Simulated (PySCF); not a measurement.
# Atomic calculation for Mo⁺

Mo⁺, configuration 1s2 2s2 2p6 3s2 3p6 3d10 4s2 4p6 4d4 5s1, multiplicity 4. Computed at this level: unrestricted M06-2X, def2-QZVPPD with ECP28, scalar-relativistic core potential (PySCF).

Summary:

| quantity | value |
| --- | --- |
| outcome | converged |
| total energy (valence electrons, under a core potential) | −67.668141 hartree |
| ⟨S²⟩ | 4.645 |
| ⟨L²⟩ | 6.95 |
| SCF iterations | 15 |
| hardware | 1 CPU thread, shared host |
| CPU time | 6 s (integrals apart) |

Remarks:

This is not the ground configuration of the species. ⟨S²⟩ is 4.65 where a pure state of this multiplicity has 3.75, so the determinant is spin-contaminated.

Input file:
```python
from pyscf import gto, scf, dft, mp, cc
mol = gto.M(atom="Mo 0 0 0", charge=1, spin=3, symmetry="D2h",
            basis="def2-QZVPPD",
            ecp="def2-QZVPPD")
mf = dft.UKS(mol, xc="M062X")
mf.irrep_nelec = {'Ag': (2, 2), 'B1g': (1, 0), 'B2g': (1, 0), 'B3g': (1, 0), 'B1u': (1, 1), 'B2u': (1, 1), 'B3u': (1, 1)}
mf.kernel()
```

The script is an equivalent of what the driver set up; the driver started from orbitals of its own, so the log can be shorter than this script's would be, and it computed the properties (radii, ⟨L²⟩, response) afterwards. It held the occupations shell by shell, which the script's counts by irreducible representation don't always enforce.

The program's output (extracts):
```
damping factor = 0
level_shift factor = 0
DIIS = <class 'pyscf.scf.diis.CDIIS'>
diis_start_cycle = 1
diis_space = 10
diis_damp = 0
SCF conv_tol = 1e-09
SCF conv_tol_grad = None
number electrons alpha = 8  beta = 5
XC functionals = M062X
    Y. Zhao and D. G. Truhlar.,  Theor. Chem. Acc. 120, 215 (2008)
    Y. Zhao and D. G. Truhlar.,  Theor. Chem. Acc. 120, 215 (2008)
cycle= 1 E= -67.6653155698672  delta_E= -0.00787  |g|= 0.0242  |ddm|= 0.408
cycle= 2 E= -67.6661150166431  delta_E= -0.000799  |g|= 0.00964  |ddm|= 0.129
cycle= 3 E= -67.6664570070061  delta_E= -0.000342  |g|= 0.00641  |ddm|= 0.0451
cycle= 4 E= -67.6668438158653  delta_E= -0.000387  |g|= 0.00578  |ddm|= 0.0484
cycle= 5 E= -67.6672760095176  delta_E= -0.000432  |g|= 0.00522  |ddm|= 0.0575
cycle= 6 E= -67.6677239753982  delta_E= -0.000448  |g|= 0.00444  |ddm|= 0.0726
cycle= 7 E= -67.6680734540263  delta_E= -0.000349  |g|= 0.00469  |ddm|= 0.0948
cycle= 8 E= -67.6680790348155  delta_E= -5.58e-06  |g|= 0.00814  |ddm|= 0.0215
cycle= 9 E= -67.6681165927482  delta_E= -3.76e-05  |g|= 0.00522  |ddm|= 0.0507
cycle= 10 E= -67.6681147673379  delta_E= 1.83e-06  |g|= 0.00493  |ddm|= 0.00553
cycle= 11 E= -67.6681410916087  delta_E= -2.63e-05  |g|= 0.000424  |ddm|= 0.0257
cycle= 12 E= -67.6681411838726  delta_E= -9.23e-08  |g|= 9.6e-05  |ddm|= 0.00137
cycle= 13 E= -67.6681411605509  delta_E= 2.33e-08  |g|= 0.000159  |ddm|= 0.000567
cycle= 14 E= -67.6681411923758  delta_E= -3.18e-08  |g|= 1.17e-05  |ddm|= 0.000998
cycle= 15 E= -67.6681411924994  delta_E= -1.24e-10  |g|= 1.76e-06  |ddm|= 4.65e-05
converged SCF energy = -67.6681411924994  <S^2> = 4.6454184  2S+1 = 4.4251185
```

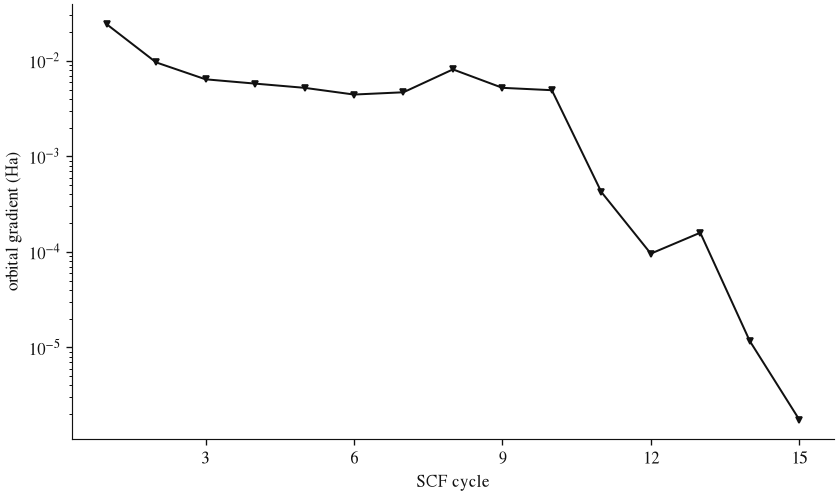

Convergence: orbital gradient against the SCF cycle. The residual falls almost steadily, with no more than small rises or pauses. It goes from 0.024 to 1.8×10⁻⁶ in 15 steps.

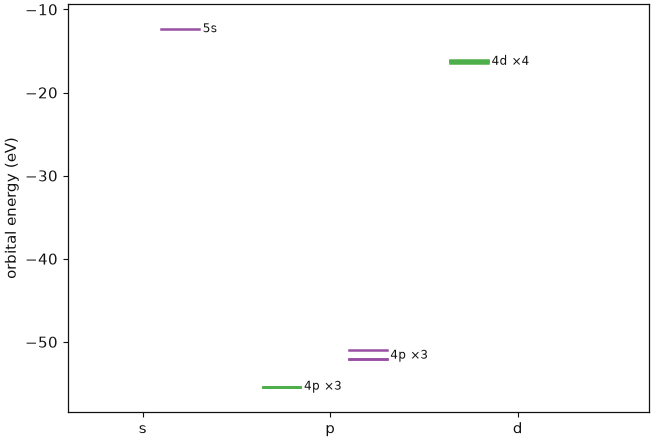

Orbital energies of the mean field, from the top down to −55.4 eV, by angular momentum, α spin at the left of each column and β at the right; ×n counts the orbitals under one label. The highest filled orbital is 5s β at −12.4 eV, the lowest empty one d α at −9.92 eV.
